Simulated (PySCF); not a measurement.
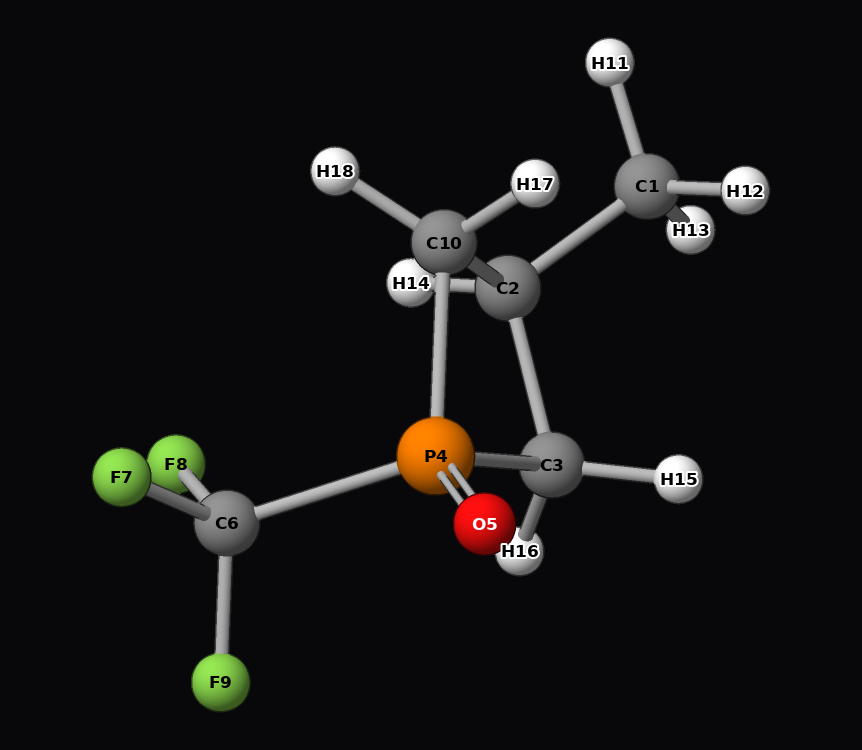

The questions are on isotropic NMR shieldings of the C atoms. The computed structure is the end point of a GFN2-xTB optimisation. No frequency run is at hand to confirm it as a minimum. Level of theory: GIAO PBE0/pcSseg-1 NMR shielding, non-relativistic, gas phase (PySCF 2.14.0).

Which C atom is the most shielded (lowest chemical shift)?

C2 (167.0 ppm).

Which C atom is the least shielded (highest chemical shift)?

C6 (55.2 ppm).

How wide is the range of C shifts?

111.8 ppm.

Give the isotropic NMR shieldings of the C atoms atom by atom.

| atom | σ (ppm) |
| --- | --- |
| C1 | 161.0 |
| C2 | 167.0 |
| C3 | 139.2 |
| C6 | 55.2 |
| C10 | 139.2 |

The geometry is semi-empirical. Around P such bond lengths and angles can be off by a tenth of an ångström or more and by several degrees, and values that hang on the shape move with them.

Timing: the PBE0/pcSseg-1 NMR shielding run behind this (18 atoms in its input) needed 1.9 min on one thread (processor not recorded).
